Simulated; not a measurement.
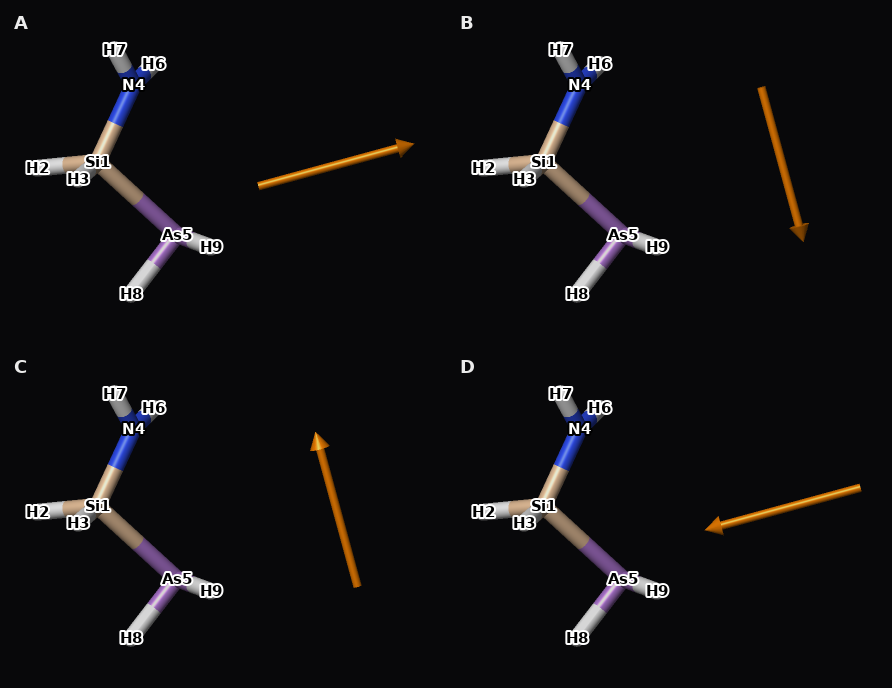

The same molecule four times, each with an arrow. The geometry was computed by an optimisation with PBE0-D4/def2-TZVP. Properties computed with RKS PBE0-D4/def2-TZVP.

### Which arrow points along the dipole moment, from the negative to the positive end?

C. The dipole moment is 1.46 D; it points from the side of H8 to the side of H7 (the outermost atoms at the two ends).

The PBE0-D4/def2-TZVP relaxation behind this (9 atoms in its input) took 11 s of wall time on 8 threads of Arm Neoverse V2. The host was shared, and the program was a development build.
